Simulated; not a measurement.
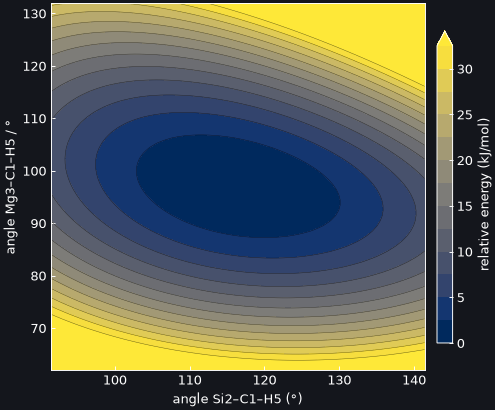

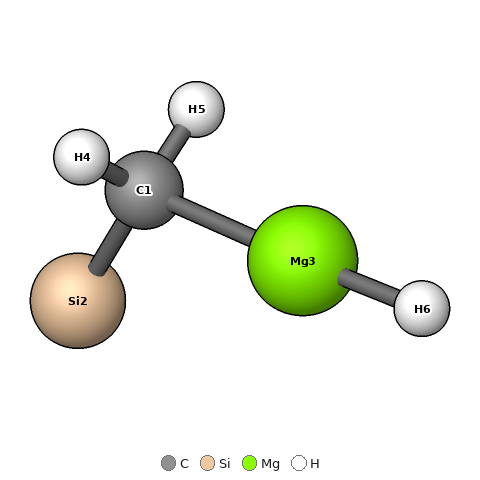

Energy landscape of CH₃MgSi, charge +1. First axis: angle Si2–C1–H5. Second axis: angle Mg3–C1–H5. Nothing is relaxed (all other coordinates rigid). The grid has 13 × 13 points. Points are written as (first, second). Energies: kJ/mol, counted from the lowest grid point. Level of theory: RKS PBE-D4/def2-TZVP.

The picture shows filled contours, one colour for all values above the top of the scale. Between grid points the surface is interpolated. The second picture is the structure at the lowest point.

Where are the wells?

Answer. The lowest grid point is at (116.4°, 96.9°). No other kind of well shows on this grid. The highest grid point, (141.4°, 131.9°), lies 85.8 kJ/mol above the lowest. Round the minimum the valley is somewhat tilted: raising angle Si2–C1–H5 shifts the best value of angle Mg3–C1–H5 downwards (coupling k₁₂/√(k₁₁k₂₂) about 0.3).

The values on the grid:

```tsv
angle Mg3–C1–H5 ↓, angle Si2–C1–H5 →	91.4	95.5	99.7	103.9	108.0	112.2	116.4	120.5	124.7	128.9	133.0	137.2	141.4
131.9	28.0	27.2	27.2	28.1	29.8	32.3	35.6	39.7	44.9	51.5	59.8	70.9	85.8
126.0	21.3	20.0	19.4	19.6	20.5	22.2	24.7	27.8	31.8	36.8	42.8	50.5	60.2
120.2	16.0	14.2	13.2	12.8	13.1	14.1	15.8	18.1	21.2	25.1	29.6	35.3	42.3
114.4	12.2	10.0	8.5	7.7	7.5	7.9	8.9	10.5	12.9	15.8	19.4	23.8	29.1
108.5	9.7	7.2	5.4	4.1	3.5	3.4	3.9	5.0	6.6	8.9	11.7	15.2	19.4
102.7	8.9	6.1	3.9	2.4	1.4	0.9	1.0	1.6	2.8	4.5	6.7	9.5	12.9
96.9	9.7	6.7	4.2	2.3	1.0	0.3	0.0	0.3	1.0	2.3	4.1	6.4	9.3
91.0	12.2	9.0	6.3	4.1	2.6	1.5	1.0	1.0	1.4	2.4	3.8	5.8	8.2
85.2	16.5	13.0	10.1	7.7	6.0	4.7	3.9	3.7	3.9	4.7	5.9	7.6	9.7
79.4	22.7	19.0	15.8	13.3	11.3	9.8	8.9	8.5	8.5	9.1	10.1	11.6	13.6
73.5	31.1	27.2	23.8	21.0	18.9	17.2	16.1	15.5	15.5	15.9	16.8	18.2	20.1
67.7	41.8	37.6	34.0	31.0	28.7	26.9	25.6	24.9	24.7	25.1	25.9	27.3	29.1
61.9	55.6	51.1	47.2	43.9	41.4	39.4	38.0	37.2	37.0	37.2	38.0	39.3	41.1
```

Each point was launched as `dft run input.yaml --threads 1 --pin off --max-ram 2560MiB --backend cpu --events-out ev --progress --plain --runs-dir out`. The whole map (169 points run) took 8.8 min on 1 thread of Arm Neoverse V2, with other jobs on the host.
